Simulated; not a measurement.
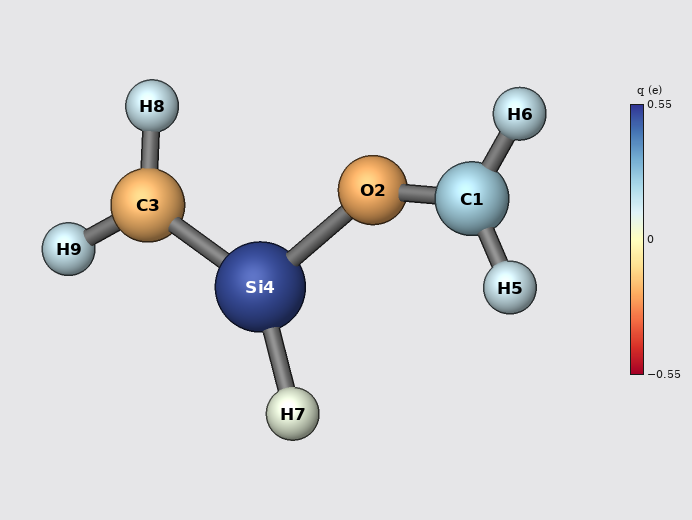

Atoms are coloured by their Mulliken charges. State: charge +1, singlet. The computed structure is the end point of a PBE-D4/def2-SVP optimisation. No frequency run is at hand to confirm it as a minimum. Properties computed with RKS PBE-D4/def2-SVP.

Give the Mulliken charges atom by atom.

```json
{"atom": "C1", "value (e)": "0.22"}
{"atom": "O2", "value (e)": "−0.21"}
{"atom": "C3", "value (e)": "−0.19"}
{"atom": "Si4", "value (e)": "0.51"}
{"atom": "H5", "value (e)": "0.14"}
{"atom": "H6", "value (e)": "0.16"}
{"atom": "H7", "value (e)": "0.06"}
{"atom": "H8", "value (e)": "0.15"}
{"atom": "H9", "value (e)": "0.16"}
```

Mulliken values depend strongly on the basis set and can even reverse the polarity of a bond.

The run behind this (9 atoms in its input) took 17 s of wall time on 2 threads of Intel Xeon. The host was shared with other jobs. The program was a development build.
